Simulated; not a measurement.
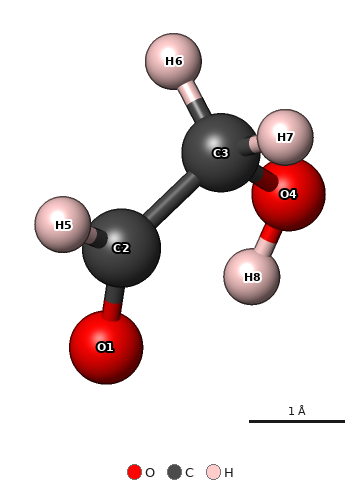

**Figure 1.** The input geometry (ball-and-stick view, seen at a tilt; atoms are numbered from 1 in the order of the input). Bond lengths as drawn: C–C 1.51 Å, C–H 1.10 to 1.11 Å, C–O 1.23 to 1.41 Å and H–O 0.98 Å.

## Frequency calculation of C2H4O2

C2H4O2, SMILES O=CCO, computed with MP2/6-31G*, RHF.

The geometry was optimised with MP2/6-31G*. Figures and captions count atoms from 1; the log counts them from 0 in places.

**Input file**
```yaml
crystal:
  periodic: [false, false, false]
  atoms:
    - {symbol: O, position_ang: [-0.693113, -0.194244, -1.585530]}
    - {symbol: C, position_ang: [0.191632, 0.296728, -0.893451]}
    - {symbol: C, position_ang: [0.257083, 0.048254, 0.592792]}
    - {symbol: O, position_ang: [-0.793989, -0.782715, 1.020693]}
    - {symbol: H, position_ang: [0.975111, 0.940228, -1.333202]}
    - {symbol: H, position_ang: [1.235584, -0.400262, 0.823831]}
    - {symbol: H, position_ang: [0.226227, 1.021649, 1.106147]}
    - {symbol: H, position_ang: [-1.306434, -0.986838, 0.212920]}
basis:
  gaussian: {orbitals: "6-31G*"}
correlation: {method: mp2}
phonons: {temperatures: {t_min: 298.15, t_max: 298.15, t_step: 1}}
```

Hardware: 1 thread of Arm Neoverse V1, 24 GiB of memory available, shared host.

Launched with:
```bash
dft run run.yaml --threads 1 --pin off --max-ram 3480MiB --events-out events.jsonl --progress --plain --runs-dir runs
```

**Output**
```
Functional definition: HF
  name "HF"
  exchange = exact_x
  correlation = 0
these checks for a lower state are left out or cut short: cluster_reference
738 factors; integrals over basis functions are off by at most 3.3e-4 eV
mean field evaluation 1: about -6193.9236 eV, gradient 4.2e1 eV
mean field evaluation 2: about -6193.9226 eV, gradient 4.2e1 eV
mean field evaluation 4: about -6197.5724 eV, gradient 4.0e0 eV
mean field evaluation 8: about -6197.6385 eV, gradient 2.4e-1 eV
mean field -6197.63883096 eV, -227.7590261272 hartree, gradient 3.0e-6 eV, S^2 0.000000; 0 other end points of the search recorded, 0 dependent functions left out
4 core orbitals not correlated: weight in the atoms' cores, before any rotation towards them, 1.000 or more for the frozen orbitals, at most 0.000 for the correlated occupied ones
reference -6197.63883096 eV, -227.7590261272 hartree; 12, 12 occupied and 52, 52 virtual orbitals, 738 factors
second order -16.63122662 eV of doubles, -0.00000000 eV of singles
the calculation of the forces begins
these checks for a lower state are left out or cut short: starts, cluster_reference, orbital_swaps, neighbouring_geometries, increment
738 factors; integrals over basis functions are off by at most 3.3e-4 eV
mean field evaluation 16: about -6197.6460 eV, gradient 9.7e-5 eV
mean field -6197.64483287 eV, -227.7592466933 hartree, gradient 1.3e-6 eV, S^2 0.000000; 0 other end points of the search recorded, 0 dependent functions left out
[... from here on the field's lines of each further geometry are left out, up to the last ...]
4 core orbitals not correlated: weight in the atoms' cores, before any rotation towards them, 1.000 or more for the frozen orbitals, at most 0.000 for the correlated occupied ones
reference -6197.64179278 eV, -227.7591349722 hartree; 12, 12 occupied and 52, 52 virtual orbitals, 738 factors
second order -16.62816254 eV of doubles, -0.00000000 eV of singles
the calculation of the forces begins
these checks for a lower state are left out or cut short: starts, cluster_reference, orbital_swaps, neighbouring_geometries, increment
738 factors; integrals over basis functions are off by at most 3.3e-4 eV
mean field -6197.63566213 eV, -227.7589096748 hartree, gradient 1.3e-6 eV, S^2 0.000000; 0 other end points of the search recorded, 0 dependent functions left out
4 core orbitals not correlated: weight in the atoms' cores, before any rotation towards them, 1.000 or more for the frozen orbitals, at most 0.000 for the correlated occupied ones
reference -6197.63566213 eV, -227.7589096748 hartree; 12, 12 occupied and 52, 52 virtual orbitals, 738 factors
second order -16.63429572 eV of doubles, -0.00000000 eV of singles
the calculation of the forces begins
mean field evaluation 416: about -6197.6368 eV, gradient 3.9e-2 eV
Total energy: -6214.27005758 eV, -228.3702124325 hartree
Atom 0 at    -0.693113    -0.194244    -1.585530 Å, force    -0.000286    -0.000216     0.000421 eV/Å
Atom 1 at     0.191632     0.296728    -0.893451 Å, force     0.000600     0.000044     0.000439 eV/Å
Atom 2 at     0.257083     0.048254     0.592792 Å, force     0.000462     0.000247     0.000302 eV/Å
Atom 3 at    -0.793989    -0.782715     1.020693 Å, force     0.000048     0.000001    -0.000312 eV/Å
Atom 4 at     0.975111     0.940228    -1.333202 Å, force    -0.000247     0.000033     0.000062 eV/Å
Atom 5 at     1.235584    -0.400262     0.823831 Å, force    -0.000223     0.000178    -0.000134 eV/Å
Atom 6 at     0.226227     1.021649     1.106147 Å, force     0.000046    -0.000216    -0.000442 eV/Å
Atom 7 at    -1.306434    -0.986838     0.212920 Å, force    -0.000400    -0.000070    -0.000336 eV/Å
Dipole moment:     0.408767     0.302274    -0.061649 e Å
Vibrations: 157.25 313.76 391.10 756.59 772.21 902.98 1141.40 1157.84 1270.72 1338.86 1432.37 1491.99 1554.01 1777.80 3043.49 3063.26 3096.31 3677.29 cm⁻¹, zero-point energy 1.694817 eV
Checks for a lower state left out: cluster_reference
```

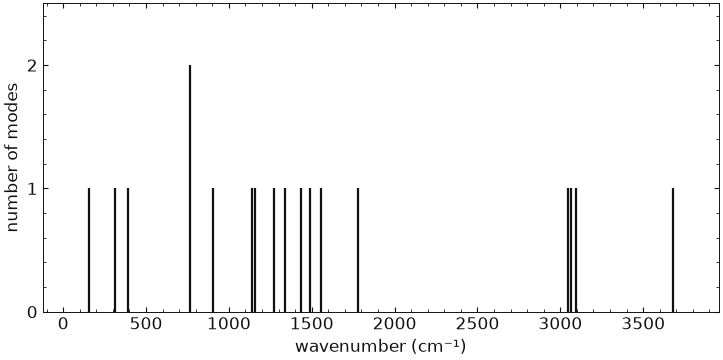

**Figure 2.** Harmonic vibrational wavenumbers from the force constants; neighbouring modes closer than 16 cm⁻¹ are counted in one stick. 18 modes from 157 to 3677 cm⁻¹, none imaginary.

**Results in brief**

| quantity | value |
| --- | --- |
| outcome | converged |
| total energy | −228.370212 hartree |
| SCF energy | −227.759026 hartree |
| MP2 energy | −228.370212 hartree |
| correlation energy | −0.611186 hartree |
| basis functions | 68 |
| largest force | 0.001 eV/Å |
| SCF solution under orbital rotations | stable |
| zero-point energy | 0.062283 hartree |
| wavenumbers, lowest and highest | 157 and 3677 cm⁻¹ |
| wall time | 69 s |
| peak memory | 0.13 GiB |
